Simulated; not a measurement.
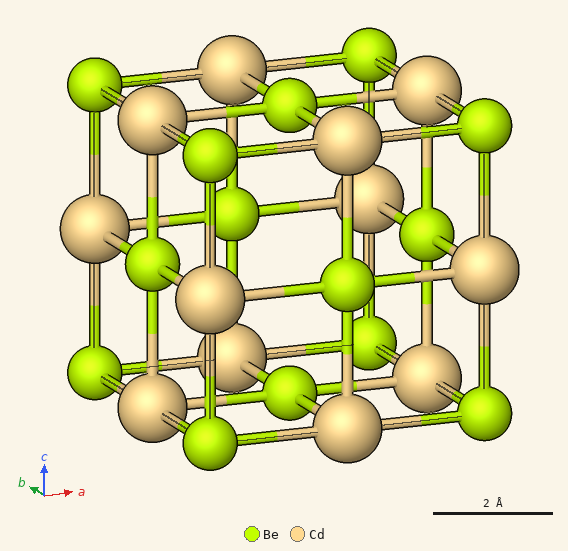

This ball-and-stick model is shown slightly off an axis. Lines trace the edges of the conventional unit cell. Cell: a = 5.03 Å, b = 5.03 Å, c = 5.03 Å, α = 90.00°, β = 90.00°, γ = 90.00°.

It goes back to a random cell made by a generator, so it need not be a real form of the compound. Earlier steps of the study may have refined or changed the cell and positions. A calculation with the program used it as input.

Describe the arrangement of the atoms.

Chemical formula Be$_{4}$Cd$_{3}$. The lattice is primitive cubic and the space group Pm-3m (No. 221). It has 7 atoms to the cell (4 Be, 3 Cd). The coordination shell of Cd holds six Be in an octahedral arrangement at about 2.5 Å. Be takes two kinds of site: 3c with four Cd in a square planar arrangement at about 2.5 Å; 1a with six Cd in an octahedral arrangement at about 2.5 Å. The bonds build a three-dimensional framework.

Calculation details: DFT PBE, scalar-relativistic, plane waves, PAW; a kinetic-energy cutoff of 420 eV, the zone sampled with 8×8×8 points, Gaussian smearing of 0.1 eV, no spin polarisation.

Is the electronic structure metallic or gapped?

A metal: bands cross the Fermi level.

State the Bader charges by element.

Be +0.76 to +0.87 e; Cd -1.05 e.

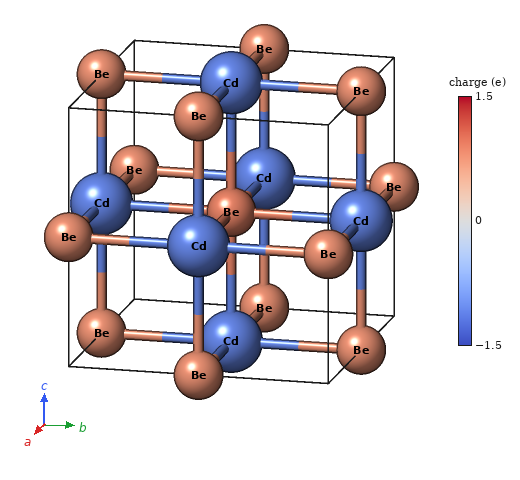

The atoms coloured by those charges. The run's cell of 7 atoms is drawn, so axes and origin can differ from the first picture.

Is this the optimised geometry for these settings?

Yes. All forces vanish to within 0.01 eV/Å. The pressure is 0.0 GPa, close to zero.

Cost: the PBE single point behind this (7 atoms in its input) took 76 s of wall time on one thread of Arm Neoverse V2, with a peak memory of 0.56 GiB. Launch command: `dft run input.yaml --threads 1 --pin off --max-ram 2048MiB --backend cpu --events-out ev --progress --plain --runs-dir out`. The host was shared with other jobs. The program was a development build.
